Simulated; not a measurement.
## V_Li (site 1) in Li5AuO4 (C2/m): charge-transition levels and formation energies

Aim: at which Fermi levels does V_Li (site 1) in Li5AuO4 (C2/m) change its charge? The model is a cell of 80 host atoms with 1 Li taken out.

Method: place-levels on PBEsol runs: charge-transition levels and formation energies with image-charge correction and potential alignment at the atomic sites.

### 1. The starting structure

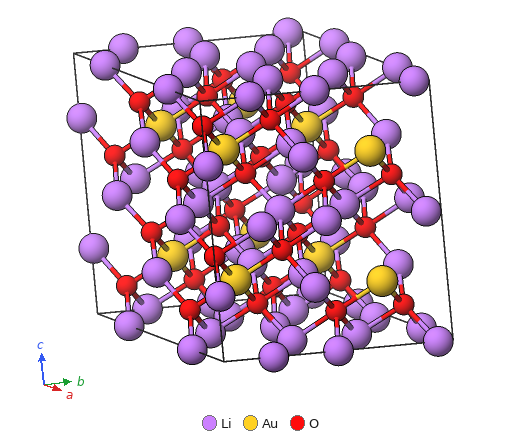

The cell as given, slightly off an axis (lithium purple, gold yellow, oxygen red). Bonds to atoms that aren't drawn are left out. Some periodic images of atoms are drawn too.

The cell holds 79 atoms: 39 Li, 8 Au and 32 O. Its edges and angles: a = 9.403 Å, b = 9.404 Å, c = 9.396 Å, α = 90.0°, β = 102.9°, γ = 90.0°. It derives from Li5AuO4 (space group C2/m). Nearest the centre at fractional (0.500, 0.283, 0.500): O34 at 1.93 Å, O55 at 1.93 Å, O20 at 1.95 Å, O76 at 1.95 Å, Li65 at 2.43 Å, Li26 at 2.43 Å, Li47 at 2.45 Å, Li66 at 2.45 Å.

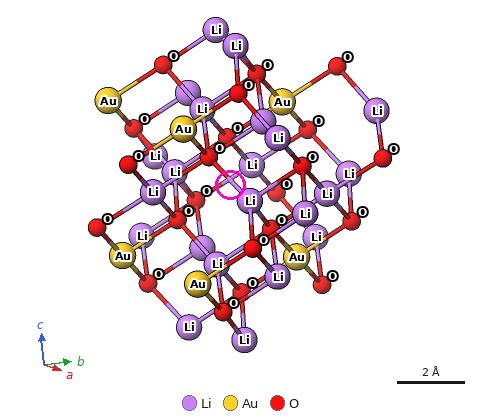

The atoms within 5 Å of the centre. A ring marks the centre wherever it is empty.

As a file:

```xyz
79
Lattice="9.4027 0.0000 -0.0255 0.0000 9.4041 0.0000 -2.0756 0.0000 9.1636" Properties=species:S:1:pos:R:3 pbc="T T T"
Li   -0.5189    7.4521    2.2909
Li    1.8318    2.7501    2.2845
Li    0.0000    2.6571    0.0000
Li    2.3507    7.3591   -0.0064
Li    0.0000    6.7470    0.0000
Li    2.3507    2.0449   -0.0064
Li   -0.5189    1.9519    2.2909
Li    1.8318    6.6540    2.2845
Li    0.0000    0.0000    0.0000
Li    2.3507    4.7020   -0.0064
Au   -0.5189    4.7020    2.2909
Au    1.8318    0.0000    2.2845
O     0.9429    8.0179    1.1430
O     3.2936    3.3159    1.1366
O     0.3699    3.3159    3.4324
O     2.7206    8.0179    3.4260
O     0.9429    1.3861    1.1430
O     3.2936    6.0882    1.1366
O     0.3699    6.0882    3.4324
O     2.7206    1.3861    3.4260
Li   -1.5567    7.4521    6.8727
Li    0.7940    2.7501    6.8663
Li   -1.0378    2.6571    4.5818
Li    1.3129    7.3591    4.5754
Li   -1.0378    6.7470    4.5818
Li    1.3129    2.0449    4.5754
Li   -1.5567    1.9519    6.8727
Li    0.7940    6.6540    6.8663
Li   -1.0378    0.0000    4.5818
Li    1.3129    4.7020    4.5754
Au   -1.5567    4.7020    6.8727
Au    0.7940    0.0000    6.8663
O    -0.0949    8.0179    5.7248
O     2.2558    3.3159    5.7184
O    -0.6679    3.3159    8.0142
O     1.6828    8.0179    8.0078
O    -0.0949    1.3861    5.7248
O     2.2558    6.0882    5.7184
O    -0.6679    6.0882    8.0142
O     1.6828    1.3861    8.0078
Li    4.1824    7.4521    2.2782
Li    6.5331    2.7501    2.2718
Li    4.7013    2.6571   -0.0127
Li    7.0520    7.3591   -0.0191
Li    4.7013    6.7470   -0.0127
Li    7.0520    2.0449   -0.0191
Li    4.1824    1.9519    2.2782
Li    6.5331    6.6540    2.2718
Li    4.7013    0.0000   -0.0127
Li    7.0520    4.7020   -0.0191
Au    4.1824    4.7020    2.2782
Au    6.5331    0.0000    2.2718
O     5.6443    8.0179    1.1303
O     7.9950    3.3159    1.1239
O     5.0713    3.3159    3.4197
O     7.4219    8.0179    3.4133
O     5.6443    1.3861    1.1303
O     7.9950    6.0882    1.1239
O     5.0713    6.0882    3.4197
O     7.4219    1.3861    3.4133
Li    3.1446    7.4521    6.8599
Li    5.4953    2.7501    6.8536
Li    6.0142    7.3591    4.5627
Li    3.6635    6.7470    4.5691
Li    6.0142    2.0449    4.5627
Li    3.1446    1.9519    6.8599
Li    5.4953    6.6540    6.8536
Li    3.6635    0.0000    4.5691
Li    6.0142    4.7020    4.5627
Au    3.1446    4.7020    6.8599
Au    5.4953    0.0000    6.8536
O     4.6065    8.0179    5.7121
O     6.9572    3.3159    5.7057
O     4.0334    3.3159    8.0015
O     6.3841    8.0179    7.9951
O     4.6065    1.3861    5.7121
O     6.9572    6.0882    5.7057
O     4.0334    6.0882    8.0015
O     6.3841    1.3861    7.9951
```

The host's dielectric constants go in as inputs: principal values (3.02, 4.18, 4.33) for the electrons alone, principal values (5.41, 8.74, 10.09) with the ions, from a response run on this crystal (DFPT, PBEsol) at that run's own cell.

The cell's shortest repeat is 9.4 Å.

### 2. The runs of each charge state

A transition level is the Fermi level at which two charge states cost the same, so each charge needs its own total energy, at its own relaxed structure.

Random displacements of about 0.05 Å break the site symmetry at the start, so that the relaxation can reach a distorted minimum if there is one. Forces are taken at one point at (¼, ¼, ¼). The cell holds 1 electron more than the neutral one, with a uniform background that keeps it neutral on the whole.

The sampling was tested on the host first: at the k-points planned (1x1x1 shifted 0.25 0.25 0.25) its energy lies 0.000 eV an atom from the dense-mesh value, under the bound of 0.02 eV set for this test; that bounds the host's error, not the defect's.

One state's input; the others differ in charge, spin, start and seed, and in occupations where the table says so.

qm1.relax/input.yaml reads:

```yaml
crystal:
  lattice:
    - [4.70134262, 0.0, -0.01274326]
    - [0.0, 9.40405317, 0.0]
    - [-1.03781253, 0.0, 4.58179354]
  atoms:
    - { symbol: Li, position: [0.0, 0.7924353, 0.5] }
    - { symbol: Li, position: [0.5, 0.2924353, 0.5] }
    - { symbol: Li, position: [0.0, 0.28254642, 0.0] }
    - { symbol: Li, position: [0.5, 0.78254642, 0.0] }
    - { symbol: Li, position: [0.0, 0.71745358, 0.0] }
    - { symbol: Li, position: [0.5, 0.21745358, 0.0] }
    - { symbol: Li, position: [0.0, 0.2075647, 0.5] }
    - { symbol: Li, position: [0.5, 0.7075647, 0.5] }
    - { symbol: Li, position: [0.0, 0.0, 0.0] }
    - { symbol: Li, position: [0.5, 0.5, 0.0] }
    - { symbol: Au, position: [0.0, 0.5, 0.5] }
    - { symbol: Au, position: [0.5, 0.0, 0.5] }
    - { symbol: O, position: [0.25579724, 0.85260183, 0.25018147] }
    - { symbol: O, position: [0.75579724, 0.35260183, 0.25018147] }
    - { symbol: O, position: [0.24420276, 0.35260183, 0.74981853] }
    - { symbol: O, position: [0.74420276, 0.85260183, 0.74981853] }
    - { symbol: O, position: [0.25579724, 0.14739817, 0.25018147] }
    - { symbol: O, position: [0.75579724, 0.64739817, 0.25018147] }
    - { symbol: O, position: [0.24420276, 0.64739817, 0.74981853] }
    - { symbol: O, position: [0.74420276, 0.14739817, 0.74981853] }
  supercell: [2, 1, 2]
  defects: [{ vacancy: 62 }]
total_charge: -1
basis:
  ecutwfc: 420
  xc_grid: 2
hamiltonian:
  xc: pbesol
kpoints:
  mp_grid: { grid: [1, 1, 1], shift: [0.25, 0.25, 0.25] }
scf:
  occupations: { method: fixed }
  max_iter: 100
output:
  forces: true
  charged_corrections:
    epsilon: [[3.54, 0.0, 0.64], [0.0, 4.18, 0.0], [0.64, 0.0, 3.81]]
    static_epsilon: [[7.29, 0.0, 2.29], [0.0, 8.74, 0.0], [2.29, 0.0, 8.21]]
relax:
  f_tol: 0.02
  max_steps: 80
  random_displacement: { amplitude: 0.05, seed: 3118 }
checkpoint:
  write: "../qm1.relax.run"
  compress: false
  write_wavefunctions: true
  write_every: 100000
```

Run with:

```console
$ dft run input.yaml --threads 4 --pin off --max-ram 7536MiB --backend cpu --events-out ev --progress --plain --runs-dir out
```

The relaxed structure is kept and the sampling changed to a 2×2×2 shifted mesh.

The run of this state that the levels use, under PBEsol:

qm1.point/input.yaml reads:

```yaml
crystal:
  checkpoint: "../qm1.relax.run"
  host: checkpoint
total_charge: -1
basis:
  ecutwfc: 420
  xc_grid: 2
hamiltonian:
  xc: pbesol
kpoints:
  mp_grid: { grid: [2, 2, 2], shift: [0.5, 0.5, 0.5] }
scf:
  occupations: { method: fermi_dirac, width: 0.01 }
  max_iter: 100
output:
  forces: true
  eigenvalues: true
  charged_corrections:
    epsilon: [[3.54, 0.0, 0.64], [0.0, 4.18, 0.0], [0.64, 0.0, 3.81]]
    static_epsilon: [[7.29, 0.0, 2.29], [0.0, 8.74, 0.0], [2.29, 0.0, 8.21]]
    defect_position: [0.5, 0.282546, 0.5]
  eigenstates: { localisation: true }
  populations: true
  band_densities: [{ bands: [v1, v1] }, { bands: [c1, c1] }]
  write_density: true
  write_potential: true
  volumetric_format: npy
  elf: true
checkpoint:
  read: "../qm1.relax.run"
  write: "../qm1.point.run"
  compress: false
  write_wavefunctions: false
  write_every: 100000
```

Relaxations under PBEsol at one point at (¼, ¼, ¼); times on 4 threads of Arm Neoverse V1, shared host:

```
charge  moment (μB)  occupations        outcome  steps  largest displacement against the far atoms (Å)     time
    −1            0        fixed      converged      5                                            0.23     63 s
     0            1        fixed      converged      5                                            0.22  3.4 min
    +1            0        fixed  not converged      -                                               -     65 s
    +1            0  fermi-dirac      converged      5                                            0.21     86 s
    +1            2        fixed      converged      5                                            0.21  3.6 min
```

Single points under PBEsol at a 2×2×2 shifted mesh; times on 4 threads of Arm Neoverse V1, shared host:

```
charge  moment (μB)  occupations    outcome     time
    −1            0  fermi-dirac  converged     96 s
     0            1  fermi-dirac  converged  4.3 min
    +1            0  fermi-dirac  converged    2 min
    +1            2  fermi-dirac  converged  4.5 min
```

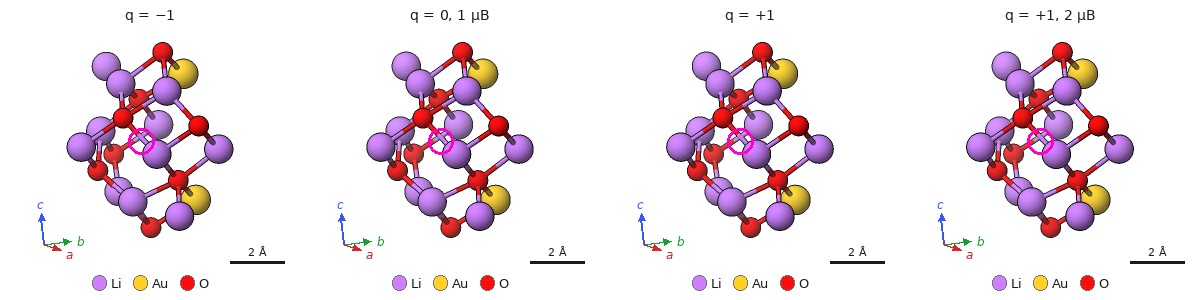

The structures near the centre after relaxation with PBEsol, by charge. A ring marks the centre wherever it is empty.

Distances (Å) from the ideal centre to the nearest atoms after relaxation with PBEsol:

```
charge  moment (μB)      1.      2.      3.      4.       5.       6.
    −1            0  O 2.01  O 2.01  O 2.16  O 2.16  Li 2.25  Li 2.26
     0            1  O 2.01  O 2.02  O 2.14  O 2.15  Li 2.27  Li 2.27
    +1            0  O 2.02  O 2.02  O 2.14  O 2.14  Li 2.27  Li 2.27
    +1            2  O 2.03  O 2.03  O 2.14  O 2.14  Li 2.27  Li 2.27
```

(Continued in part 2 of 2.)

[Logs are printed without paths, hosts, clocks, repeated set-up lines and the standing remarks that a program may print on its own settings, such as how far it seeks lower states.]

[Hosts, paths, dates, database ids (printed as entryN), source tags and the programs' standing remarks are cut or masked in the printed files.]

[Where a table of states has a column of steps, it counts the stored structures, which are thinned; the runs took as many ionic steps or more.]

[A defect's name tells the site on which it was built; relaxed atoms can leave that site.]

[For some hosts the program warned that the k-mesh of the response run may be too coarse for force constants and the static dielectric constant; such warnings are not shown here.]
